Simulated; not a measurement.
**C$_{4}$H$_{8}$S$_{2}$ (charge +1): geometry relaxation**

- system: C$_{4}$H$_{8}$S$_{2}$ (1,3-dithiane), charge +1, multiplicity 2
- method: HF/6-31G*, UHF

The geometry was optimised with HF/6-31G*. Figures and captions count atoms from 1; the log counts them from 0 in places.

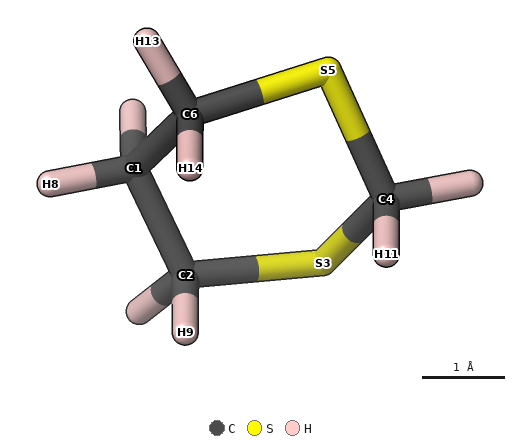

**Figure 1.** The starting structure (stick view, seen at a tilt; atoms are numbered from 1 in the order of the input). Bond lengths as drawn: C–C 1.53 Å, C–H 1.08 to 1.09 Å and C–S 1.81 to 1.82 Å.

**Input file**
```yaml
crystal:
  periodic: [false, false, false]
  atoms:
    - {symbol: C, position_ang: [1.265778, 0.041059, -0.196087]}
    - {symbol: C, position_ang: [0.423250, 1.316747, -0.170448]}
    - {symbol: S, position_ang: [-1.138994, 1.201138, -1.091231]}
    - {symbol: C, position_ang: [-1.882976, -0.205971, -0.229132]}
    - {symbol: S, position_ang: [-0.917121, -1.736260, -0.274076]}
    - {symbol: C, position_ang: [0.609061, -1.143231, 0.513893]}
    - {symbol: H, position_ang: [1.494197, -0.226890, -1.221292]}
    - {symbol: H, position_ang: [2.208222, 0.251699, 0.305203]}
    - {symbol: H, position_ang: [0.211846, 1.610609, 0.852672]}
    - {symbol: H, position_ang: [0.966637, 2.131467, -0.632662]}
    - {symbol: H, position_ang: [-2.095567, 0.063528, 0.797346]}
    - {symbol: H, position_ang: [-2.823808, -0.413393, -0.719293]}
    - {symbol: H, position_ang: [1.278293, -1.994586, 0.515165]}
    - {symbol: H, position_ang: [0.401173, -0.895917, 1.549962]}
basis:
  gaussian:
    orbitals: "6-31G*"
total_charge: 1
magnetization:
  spin_polarized: true
  initial_magnetization: 1
hamiltonian:
  xc: hf
relax: {}
```

Command:
```bash
dft run in.yaml --threads 4 --pin off --max-ram 12180MiB --events-out events.jsonl --progress --plain --runs-dir runs
```

**Output**
```
The last accepted step is kept in runs//last_step.txt (removed where the run ends without a failure and the disk answers)
Functional definition: HF
  name "HF"
  exchange = exact_x
  correlation = 0
1291 factors; integrals over basis functions are off by at most 3.6e-4 eV
mean field evaluation 1: about -25870.7662 eV, gradient 2.3e1 eV
mean field evaluation 2: about -25870.9237 eV, gradient 2.3e1 eV
mean field evaluation 4: about -25874.0392 eV, gradient 3.3e0 eV
mean field evaluation 8: about -25874.1355 eV, gradient 3.1e-1 eV
mean field evaluation 16: about -25874.1389 eV, gradient 2.0e-2 eV
mean field evaluation 32: about -25874.4040 eV, gradient 2.7e0 eV
mean field evaluation 64: about -25873.7375 eV, gradient 1.6e0 eV
mean field -25874.49241200 eV, -950.8700577800 hartree, gradient 2.0e-5 eV, S^2 0.764206; 4 other end points of the search recorded, 0 dependent functions left out
the calculation of the forces begins
reference -25874.49241200 eV, -950.8700577800 hartree; 32, 31 occupied and 82, 83 virtual orbitals, 1291 factors
WARN: the results are in doubt because the forces break the atoms' symmetry
relax step   1: F+E_penalty+E_count = -25874.49241200 eV  Δ(F+E_penalty+E_count) = +0.000e0 eV  max|allowed force component| = 6.642e-1 eV/Å  Δτ_max = 0.0000 Å  (206 SCF iters, accepted)
these checks for a lower state are left out or cut short: starts, cluster_reference, orbital_swaps, neighbouring_geometries, increment
1291 factors; integrals over basis functions are off by at most 3.7e-4 eV
mean field -25874.57068487 eV, -950.8729342550 hartree, gradient 7.5e-5 eV, S^2 0.764901; 0 other end points of the search recorded, 0 dependent functions left out
the calculation of the forces begins
reference -25874.57068487 eV, -950.8729342550 hartree; 32, 31 occupied and 82, 83 virtual orbitals, 1291 factors
relax step   2: F+E_penalty+E_count = -25874.57068487 eV  Δ(F+E_penalty+E_count) = -7.827e-2 eV  max|allowed force component| = 4.681e-1 eV/Å  Δτ_max = 0.0916 Å  (56 SCF iters, accepted)
these checks for a lower state are left out or cut short: starts, cluster_reference, orbital_swaps, neighbouring_geometries, increment
1291 factors; integrals over basis functions are off by at most 3.7e-4 eV
mean field -25874.59121298 eV, -950.8736886492 hartree, gradient 3.5e-5 eV, S^2 0.765495; 0 other end points of the search recorded, 0 dependent functions left out
the calculation of the forces begins
reference -25874.59121298 eV, -950.8736886492 hartree; 32, 31 occupied and 82, 83 virtual orbitals, 1291 factors
relax step   3: F+E_penalty+E_count = -25874.59121298 eV  Δ(F+E_penalty+E_count) = -2.053e-2 eV  max|allowed force component| = 1.859e-1 eV/Å  Δτ_max = 0.0511 Å  (54 SCF iters, accepted)
these checks for a lower state are left out or cut short: starts, cluster_reference, orbital_swaps, neighbouring_geometries, increment
1291 factors; integrals over basis functions are off by at most 3.7e-4 eV
mean field -25874.59959286 eV, -950.8739966041 hartree, gradient 7.1e-5 eV, S^2 0.766349; 0 other end points of the search recorded, 0 dependent functions left out
the calculation of the forces begins
reference -25874.59959286 eV, -950.8739966041 hartree; 32, 31 occupied and 82, 83 virtual orbitals, 1291 factors
relax step   4: F+E_penalty+E_count = -25874.59959286 eV  Δ(F+E_penalty+E_count) = -8.380e-3 eV  max|allowed force component| = 1.568e-1 eV/Å  Δτ_max = 0.0429 Å  (66 SCF iters, accepted)
these checks for a lower state are left out or cut short: starts, cluster_reference, orbital_swaps, neighbouring_geometries, increment
1291 factors; integrals over basis functions are off by at most 3.7e-4 eV
mean field -25874.60284048 eV, -950.8741159519 hartree, gradient 6.8e-5 eV, S^2 0.767186; 0 other end points of the search recorded, 0 dependent functions left out
the calculation of the forces begins
reference -25874.60284048 eV, -950.8741159519 hartree; 32, 31 occupied and 82, 83 virtual orbitals, 1291 factors
relax step   5: F+E_penalty+E_count = -25874.60284048 eV  Δ(F+E_penalty+E_count) = -3.248e-3 eV  max|allowed force component| = 1.226e-1 eV/Å  Δτ_max = 0.0304 Å  (54 SCF iters, accepted)
these checks for a lower state are left out or cut short: starts, cluster_reference, orbital_swaps, neighbouring_geometries, increment
1291 factors; integrals over basis functions are off by at most 3.7e-4 eV
mean field evaluation 96: about -25874.4336 eV, gradient 2.0e-2 eV
mean field -25874.60415892 eV, -950.8741644036 hartree, gradient 6.2e-5 eV, S^2 0.767920; 0 other end points of the search recorded, 0 dependent functions left out
the calculation of the forces begins
reference -25874.60415892 eV, -950.8741644036 hartree; 32, 31 occupied and 82, 83 virtual orbitals, 1291 factors
relax step   6: F+E_penalty+E_count = -25874.60415892 eV  Δ(F+E_penalty+E_count) = -1.318e-3 eV  max|allowed force component| = 8.922e-2 eV/Å  Δτ_max = 0.0186 Å  (65 SCF iters, accepted)
these checks for a lower state are left out or cut short: starts, cluster_reference, orbital_swaps, neighbouring_geometries, increment
1291 factors; integrals over basis functions are off by at most 3.7e-4 eV
mean field -25874.60453499 eV, -950.8741782242 hartree, gradient 2.4e-5 eV, S^2 0.768505; 0 other end points of the search recorded, 0 dependent functions left out
the calculation of the forces begins
reference -25874.60453499 eV, -950.8741782242 hartree; 32, 31 occupied and 82, 83 virtual orbitals, 1291 factors
relax step   7: F+E_penalty+E_count = -25874.60453499 eV  Δ(F+E_penalty+E_count) = -3.761e-4 eV  max|allowed force component| = 2.233e-2 eV/Å  Δτ_max = 0.0119 Å  (63 SCF iters, accepted)
these checks for a lower state are left out or cut short: starts, cluster_reference, orbital_swaps, neighbouring_geometries, increment
1291 factors; integrals over basis functions are off by at most 3.7e-4 eV
mean field -25874.60460138 eV, -950.8741806637 hartree, gradient 2.4e-5 eV, S^2 0.768597; 0 other end points of the search recorded, 0 dependent functions left out
the calculation of the forces begins
reference -25874.60460138 eV, -950.8741806637 hartree; 32, 31 occupied and 82, 83 virtual orbitals, 1291 factors
relax step   8: F+E_penalty+E_count = -25874.60460138 eV  Δ(F+E_penalty+E_count) = -6.638e-5 eV  max|allowed force component| = 5.990e-3 eV/Å  Δτ_max = 0.0032 Å  (55 SCF iters, accepted)
these checks for a lower state are left out or cut short: starts, cluster_reference, orbital_swaps, neighbouring_geometries, increment
1291 factors; integrals over basis functions are off by at most 3.7e-4 eV
mean field -25874.60460814 eV, -950.8741809122 hartree, gradient 2.7e-5 eV, S^2 0.768558; 0 other end points of the search recorded, 0 dependent functions left out
the calculation of the forces begins
reference -25874.60460814 eV, -950.8741809122 hartree; 32, 31 occupied and 82, 83 virtual orbitals, 1291 factors
relax step   9: F+E_penalty+E_count = -25874.60460814 eV  Δ(F+E_penalty+E_count) = -6.761e-6 eV  max|allowed force component| = 1.949e-3 eV/Å  Δτ_max = 0.0013 Å  (60 SCF iters, accepted)
1291 factors; integrals over basis functions are off by at most 3.7e-4 eV
mean field evaluation 128: about -25874.5315 eV, gradient 5.8e-1 eV
mean field evaluation 160: about -25874.2482 eV, gradient 2.6e0 eV
mean field evaluation 192: about -25872.9745 eV, gradient 6.6e0 eV
mean field evaluation 224: about -25874.5368 eV, gradient 5.0e-2 eV
```

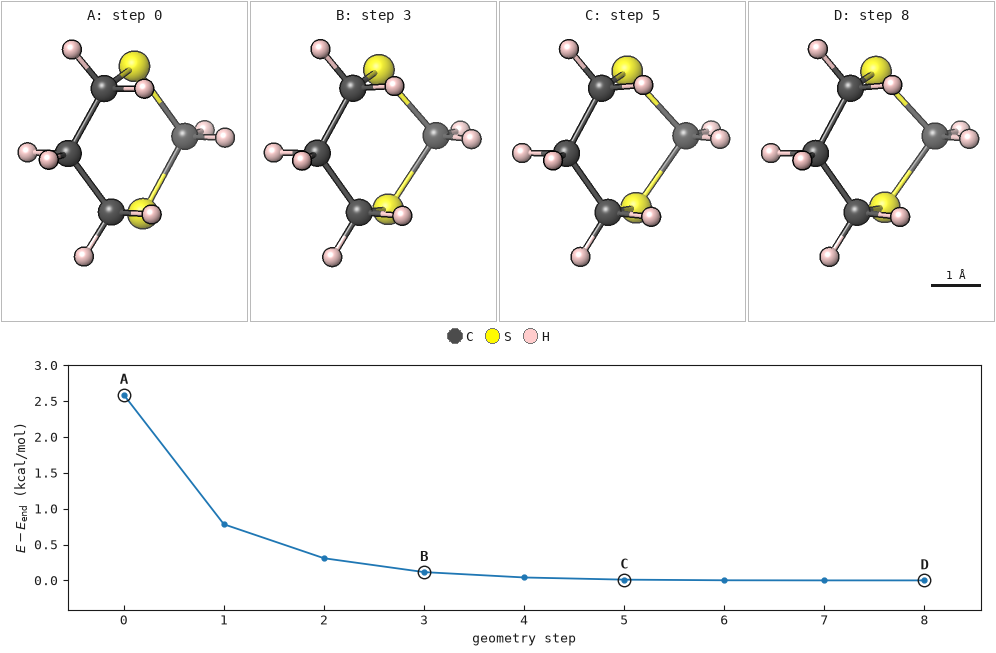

**Figure 2.** Frames of the relaxation (ball-and-stick view, seen at a tilt) above the curves, on which the letters mark them (the first geometry is step 0 here and step 1 in the log).

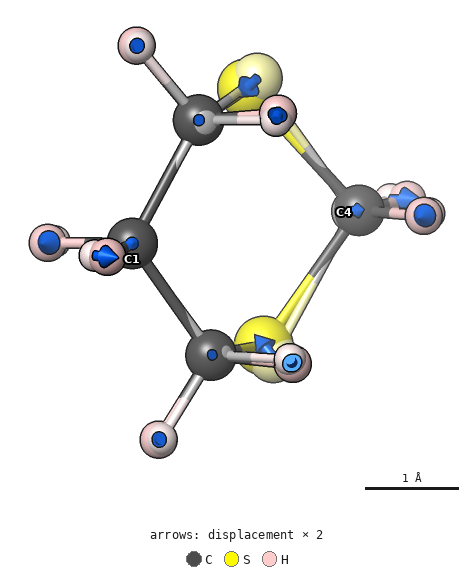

**Figure 3.** Start (faint) and end (solid) with the displacements as blue arrows, magnified 2 times (ball-and-stick view, seen at a tilt). The two geometries are laid on each other by the best rigid fit. The atom that moves furthest after the best rigid fit is H12 (0.21 Å). By element the largest moves are H 0.21 Å, S 0.19 Å, C 0.08 Å. Distances before and after: S3–C4 1.810 → 1.799 Å, C1–C2 1.529 → 1.538 Å, C2–S3 1.817 → 1.823 Å. Among the angles that change: S3–C4–S5 115.2° → 102.5°, S5–C4–H11 109.8° → 113.7°, S5–C4–H12 106.9° → 109.7°. After 8 geometry steps the energy has fallen by 2.59 kcal/mol. The largest force component goes from 0.66 to 0.0019 eV/Å. (Atoms are counted from 1 in the order of the input.)

```
mean field -25874.60460814 eV, -950.8741809122 hartree, gradient 2.7e-5 eV, S^2 0.768558; 5 other end points of the search recorded, 0 dependent functions left out
the calculation of the forces begins
reference -25874.60460814 eV, -950.8741809122 hartree; 32, 31 occupied and 82, 83 virtual orbitals, 1291 factors
Total energy: -25874.60460814 eV, -950.8741809122 hartree
Atom 0 at     1.298153     0.049151    -0.146870 Å, force    -0.001742     0.001949    -0.000247 eV/Å
Atom 1 at     0.424010     1.312587    -0.214369 Å, force     0.001232    -0.001448     0.000657 eV/Å
Atom 2 at    -1.101155     1.045795    -1.176095 Å, force    -0.000881     0.000036    -0.001134 eV/Å
Atom 3 at    -1.908655    -0.197104    -0.155654 Å, force     0.000787     0.000942     0.001695 eV/Å
Atom 4 at    -0.894808    -1.664687    -0.449258 Å, force     0.001134    -0.000886    -0.000699 eV/Å
Atom 5 at     0.591902    -1.157604     0.470676 Å, force    -0.000096    -0.000176     0.000865 eV/Å
Atom 6 at     1.657902    -0.199034    -1.137560 Å, force    -0.000108     0.000079    -0.000253 eV/Å
Atom 7 at     2.161987     0.302780     0.458385 Å, force     0.000251    -0.000422    -0.000044 eV/Å
Atom 8 at     0.115682     1.647737     0.769202 Å, force     0.000130    -0.000404    -0.000006 eV/Å
Atom 9 at     0.941200     2.119912    -0.713662 Å, force    -0.000348     0.000397    -0.000116 eV/Å
Atom 10 at    -1.948291     0.103568     0.881037 Å, force    -0.000001     0.000169    -0.000365 eV/Å
Atom 11 at    -2.905530    -0.362322    -0.535587 Å, force     0.000289     0.000059    -0.000416 eV/Å
Atom 12 at     1.246488    -2.018634     0.444866 Å, force    -0.000556    -0.000387    -0.000029 eV/Å
Atom 13 at     0.321106    -0.982147     1.504909 Å, force    -0.000092     0.000090     0.000093 eV/Å
Dipole moment:     0.012775     0.622638     0.240649 e Å
```

**Trajectory as extended XYZ (Å, eV, eV/Å), 8 of the 9 frames kept, from step=1 to step=9**
```
14
Properties=species:S:1:pos:R:3:forces:R:3 step=1 energy=-25874.49241
C     1.2658    0.0411   -0.1961   -0.0749  -0.6642  -0.2245
C     0.4233    1.3167   -0.1704    0.6603   0.6478   0.0456
S    -1.1390    1.2011   -1.0912    0.2614  -0.4559   0.4050
C    -1.8830   -0.2060   -0.2291   -0.5879  -0.4984   0.2107
S    -0.9171   -1.7363   -0.2741    0.2611   0.2635  -0.4165
C     0.6091   -1.1432    0.5139   -0.0573   0.0573   0.2739
H     1.4942   -0.2269   -1.2213    0.1060   0.0058   0.0206
H     2.2082    0.2517    0.3052   -0.1703   0.1963  -0.0931
H     0.2118    1.6106    0.8527   -0.3754   0.0018  -0.0754
H     0.9666    2.1315   -0.6327   -0.0872   0.0001  -0.0192
H    -2.0956    0.0635    0.7973    0.0860   0.3894  -0.0495
H    -2.8238   -0.4134   -0.7193   -0.0141   0.0805  -0.0156
H     1.2783   -1.9946    0.5152   -0.0266   0.0337  -0.0467
H     0.4012   -0.8959    1.5500    0.0189  -0.0577  -0.0152
14
Properties=species:S:1:pos:R:3:forces:R:3 step=2 energy=-25874.57068
C     1.2767    0.0352   -0.1916    0.2824  -0.0072   0.1659
C     0.4529    1.3304   -0.1814   -0.2215  -0.1002   0.2507
S    -1.1110    1.1321   -1.0856   -0.1561   0.1292  -0.4681
C    -1.9124   -0.2285   -0.2022    0.1672   0.0277   0.4156
S    -0.8944   -1.7207   -0.3615   -0.0831   0.1303  -0.0189
C     0.5979   -1.1443    0.5057   -0.0289   0.0621  -0.0522
H     1.5513   -0.2317   -1.2067   -0.0379   0.0311   0.0616
H     2.1954    0.2733    0.3362    0.0024  -0.0455  -0.0265
H     0.1723    1.6296    0.8260    0.1081  -0.0503  -0.0572
H     0.9759    2.1525   -0.6521   -0.0866  -0.0677  -0.0790
H    -2.0534    0.0877    0.8273   -0.0135  -0.1606  -0.0996
H    -2.8765   -0.4034   -0.6614    0.0967   0.0690  -0.0216
H     1.2646   -1.9966    0.5078   -0.0076   0.0023  -0.0119
H     0.3607   -0.9156    1.5395   -0.0216  -0.0201  -0.0587
14
Properties=species:S:1:pos:R:3:forces:R:3 step=3 energy=-25874.59121
C     1.2827    0.0365   -0.1783    0.0927   0.0137   0.0539
C     0.4368    1.3203   -0.1898   -0.0822   0.0643   0.0712
S    -1.1114    1.1177   -1.1238   -0.0197  -0.0825  -0.1216
C    -1.8989   -0.2176   -0.1881   -0.0446   0.0487   0.1171
S    -0.8924   -1.7105   -0.3881   -0.0566   0.1859   0.0289
C     0.5950   -1.1497    0.4971    0.0358  -0.0135  -0.0447
H     1.5786   -0.2252   -1.1880   -0.0217   0.0173   0.0401
H     2.1884    0.2827    0.3670   -0.0187  -0.0212   0.0036
H     0.1433    1.6245    0.8113    0.0605  -0.0317  -0.0512
H     0.9543    2.1422   -0.6652    0.0137  -0.0391  -0.0066
H    -2.0066    0.1001    0.8438    0.0080  -0.1207  -0.0940
H    -2.8751   -0.3832   -0.6228    0.0474  -0.0043   0.0406
H     1.2595   -2.0035    0.4948    0.0042  -0.0021   0.0019
H     0.3459   -0.9343    1.5303   -0.0187  -0.0147  -0.0392
14
Properties=species:S:1:pos:R:3:forces:R:3 step=4 energy=-25874.59959
C     1.2903    0.0408   -0.1635   -0.0174   0.0314  -0.0463
C     0.4282    1.3160   -0.2007   -0.0041   0.0447   0.0024
S    -1.1087    1.0933   -1.1548    0.0143  -0.1568   0.0778
C    -1.9002   -0.2091   -0.1741   -0.0443   0.0959  -0.0233
S    -0.8949   -1.6934   -0.4115   -0.0124   0.0910  -0.0038
C     0.5939   -1.1548    0.4854    0.0282   0.0003   0.0125
H     1.6123   -0.2145   -1.1662   -0.0052   0.0074   0.0213
H     2.1798    0.2932    0.4049   -0.0330  -0.0143   0.0152
H     0.1255    1.6292    0.7931    0.0163  -0.0044  -0.0254
H     0.9460    2.1329   -0.6828    0.0344  -0.0080   0.0084
H    -1.9751    0.1046    0.8596    0.0054  -0.0499  -0.0617
H    -2.8871   -0.3711   -0.5834    0.0263  -0.0254   0.0394
H     1.2554   -2.0109    0.4751   -0.0067  -0.0061  -0.0061
H     0.3346   -0.9562    1.5188   -0.0019  -0.0059  -0.0102
14
Properties=species:S:1:pos:R:3:forces:R:3 step=6 energy=-25874.60416
C     1.2963    0.0474   -0.1495   -0.0121   0.0323  -0.0067
C     0.4250    1.3148   -0.2123    0.0055  -0.0361  -0.0181
S    -1.1037    1.0571   -1.1734   -0.0037  -0.0613   0.0591
C    -1.9080   -0.2015   -0.1586    0.0288   0.0892  -0.0390
S    -0.8956   -1.6697   -0.4416    0.0098  -0.0331  -0.0196
C     0.5923   -1.1577    0.4730   -0.0069   0.0116   0.0109
H     1.6505   -0.2013   -1.1422   -0.0011  -0.0008   0.0035
H     2.1639    0.3010    0.4506   -0.0053  -0.0017  -0.0033
H     0.1179    1.6460    0.7729   -0.0023   0.0068   0.0038
H     0.9443    2.1220   -0.7093   -0.0004   0.0055   0.0034
H    -1.9522    0.1029    0.8767   -0.0065  -0.0004   0.0086
H    -2.9033   -0.3645   -0.5433   -0.0011  -0.0117   0.0032
H     1.2487   -2.0175    0.4498   -0.0073  -0.0019  -0.0060
H     0.3239   -0.9788    1.5074    0.0025   0.0016   0.0001
14
Properties=species:S:1:pos:R:3:forces:R:3 step=7 energy=-25874.60453
C     1.2976    0.0494   -0.1464   -0.0078   0.0141   0.0027
C     0.4242    1.3137   -0.2148    0.0020  -0.0200  -0.0077
S    -1.1011    1.0458   -1.1762   -0.0050  -0.0036   0.0060
C    -1.9074   -0.1986   -0.1549   -0.0101   0.0223  -0.0190
S    -0.8953   -1.6658   -0.4509    0.0134   0.0077   0.0106
C     0.5904   -1.1574    0.4699    0.0124  -0.0201  -0.0003
H     1.6586   -0.1983   -1.1367    0.0014  -0.0011  -0.0006
H     2.1604    0.3029    0.4605    0.0008  -0.0041  -0.0033
H     0.1158    1.6498    0.7684    0.0007   0.0020   0.0019
H     0.9423    2.1198   -0.7152   -0.0038   0.0029   0.0021
H    -1.9451    0.1028    0.8815   -0.0009  -0.0048   0.0056
H    -2.9048   -0.3628   -0.5335   -0.0043   0.0024   0.0000
H     1.2450   -2.0185    0.4439    0.0052   0.0026   0.0041
H     0.3194   -0.9826    1.5042   -0.0038  -0.0005  -0.0021
14
Properties=species:S:1:pos:R:3:forces:R:3 step=8 energy=-25874.60460
C     1.2982    0.0492   -0.1465    0.0002   0.0028   0.0003
C     0.4237    1.3124   -0.2148    0.0036  -0.0008   0.0029
S    -1.1015    1.0455   -1.1763    0.0023   0.0013  -0.0035
C    -1.9088   -0.1967   -0.1555    0.0012  -0.0026   0.0060
S    -0.8945   -1.6640   -0.4497   -0.0045  -0.0051  -0.0038
C     0.5922   -1.1580    0.4706   -0.0047   0.0051   0.0005
H     1.6587   -0.1987   -1.1370    0.0003  -0.0013  -0.0003
H     2.1615    0.3029    0.4595    0.0009   0.0016  -0.0014
H     0.1155    1.6481    0.7686   -0.0005   0.0000   0.0004
H     0.9409    2.1194   -0.7145    0.0000   0.0004   0.0004
H    -1.9480    0.1039    0.8813    0.0002   0.0002  -0.0003
H    -2.9058   -0.3620   -0.5349    0.0008  -0.0016  -0.0008
H     1.2468   -2.0190    0.4443   -0.0012  -0.0005  -0.0007
H     0.3212   -0.9831    1.5048    0.0012   0.0006   0.0003
14
Properties=species:S:1:pos:R:3:forces:R:3 step=9 energy=-25874.60461
C     1.2982    0.0492   -0.1469   -0.0017   0.0019  -0.0002
C     0.4240    1.3126   -0.2144    0.0012  -0.0014   0.0007
S    -1.1012    1.0458   -1.1761   -0.0009   0.0000  -0.0011
C    -1.9087   -0.1971   -0.1557    0.0008   0.0009   0.0017
S    -0.8948   -1.6647   -0.4493    0.0011  -0.0009  -0.0007
C     0.5919   -1.1576    0.4707   -0.0001  -0.0002   0.0009
H     1.6579   -0.1990   -1.1376   -0.0001   0.0001  -0.0003
H     2.1620    0.3028    0.4584    0.0003  -0.0004   0.0000
H     0.1157    1.6477    0.7692    0.0001  -0.0004   0.0000
H     0.9412    2.1199   -0.7137   -0.0003   0.0004  -0.0001
H    -1.9483    0.1036    0.8810    0.0000   0.0002  -0.0004
H    -2.9055   -0.3623   -0.5356    0.0003   0.0001  -0.0004
H     1.2465   -2.0186    0.4449   -0.0006  -0.0004   0.0000
H     0.3211   -0.9821    1.5049   -0.0001   0.0001   0.0001
```

**Key numbers**

```tsv
quantity	value
outcome	converged
total energy	−950.874181 hartree
basis functions	114
largest force	0.003 eV/Å
⟨S²⟩	0.769
SCF solution under orbital rotations	stable
hardware	4 threads of Arm Neoverse V2, 24 GiB of memory available, shared host
wall time	21 s (CPU time 76 s)
peak memory	0.41 GiB
```
